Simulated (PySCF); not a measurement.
C₄H₉ClOSi

The calculation's input:

```
{"job": {"kind": "nmr", "xc": "PBE0", "basis": "pcSseg-1"}, "charge": 0, "multiplicity": 1}
Cl     2.631038    -2.004900     0.487318
C      2.113989    -0.311743     0.265184
C      0.689232    -0.108492     0.739854
C     -0.362334    -0.896120    -0.049177
C     -1.727747    -0.239658     0.200951
Si    -1.226321     1.576301     0.308707
O      0.406824     1.275399     0.612809
H      2.797346     0.329307     0.836791
H      2.201345    -0.063502    -0.802262
H      0.637871    -0.398959     1.808359
H     -0.338569    -1.961300     0.224322
H     -0.108587    -0.833257    -1.122329
H     -2.462541    -0.481993    -0.580067
H     -2.152226    -0.564674     1.165634
H     -1.380082     2.357820    -0.953539
H     -1.856074     2.337807     1.427165
```

Run with:

```sh
OMP_NUM_THREADS=1 python probes_run.py task.json out
```

Geometry: PBE0-D3(BJ)/def2-SVP.

Theory: PBE0/pcSseg-1, SCF density, gas phase, non-relativistic (PySCF).

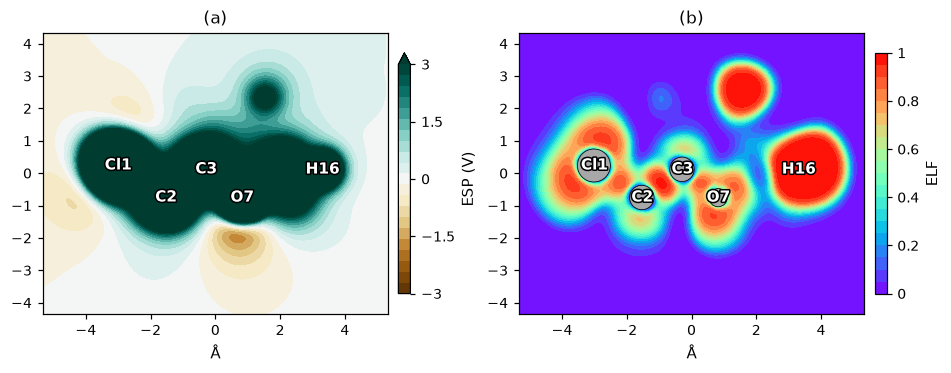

Figure 1. (a) electrostatic potential; (b) ELF on the plane of atoms C2, C3 and O7. Grey discs cover the atomic cores in the ELF map.

> Read the bonding off the picture.

The plane passes through Cl, C, O and H nuclei.
C–O (1.42 Å): the ELF peaks at about 0.90 between the atoms; a shared but strongly polarised pair.
C–C (1.52 Å): the ELF peaks at about 0.95 between the atoms: localised, covalent bonding.
C–Cl (1.78 Å): the ELF peaks at about 0.90 between the atoms; a covalent bond.
The ELF also peaks beside O7 and Cl1, away from the bonds: lone-pair regions.
In this plane, outside the dense part of the molecule, the potential is most negative (−1.7 V) near O7.

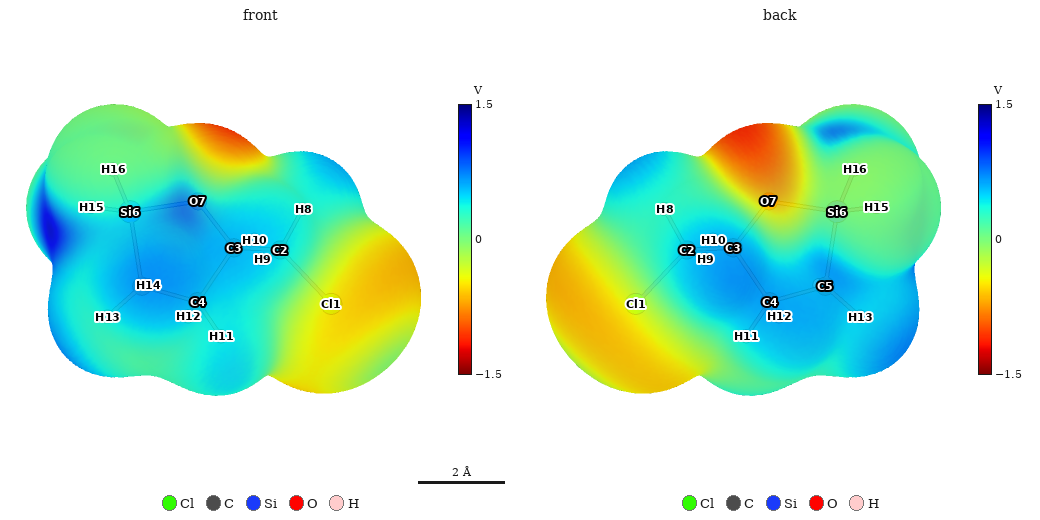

Figure 2. The electrostatic potential painted on the density surface at 0.001 e/bohr³, seen from the front and from behind; the colour scale runs from red (negative) to blue (positive).

> Describe the electrostatic potential map.

The most negative region (about −1.1 V, or −25 kcal/mol for a unit charge) lies over O7, the most positive (about +1.1 V, or +25 kcal/mol for a unit charge) over Si6. O7 is a likely acceptor of a hydrogen bond.

Run time: the PBE0/pcSseg-1 NMR shielding run behind this (16 atoms in its input) took 32 s (wall time) on one thread of Arm Neoverse V1, with a peak memory of 0.85 GiB. The host was shared, so the time is rough.
